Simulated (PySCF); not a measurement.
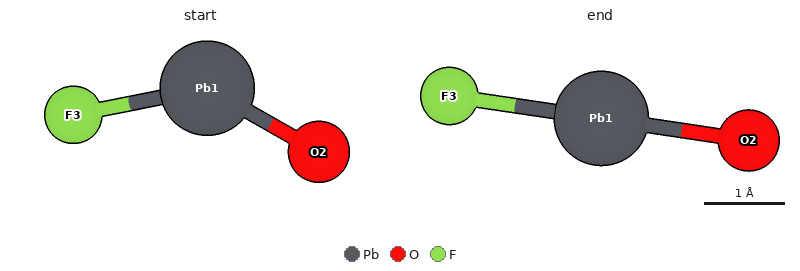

The structure of PbOF (charge +1) before (left) and after (right) a relaxation, at one scale.

Style: ball-and-stick. Shown at a tilt.

Level of theory: RKS PBE0, Pb def2-SVP with ECP60, O def2-SVP, F def2-SVP; non-relativistic Hamiltonian with scalar-relativistic core potentials; density fitting in PySCF. (symmetry kept (Cs))

### Summarise the run.

The atom that moves furthest after the best rigid fit is Pb1 (0.47 Å). Largest moves by element: Pb 0.47 Å, O 0.45 Å, F 0.39 Å. Some distances before and after: Pb1–O2 1.613 → 1.902 Å, Pb1–F3 1.858 → 1.962 Å. Among the angles between lasting bonds that change: O2–Pb1–F3 131.8° → 179.8°. Over 10 geometry steps the energy falls by 294.7 kJ/mol. Largest force component: 18 eV/Å at the start, 0.0068 eV/Å at the end. Cost: 7.4 s on 2 threads of Arm Neoverse V2, with other jobs on the host, peak memory 0.36 GiB.
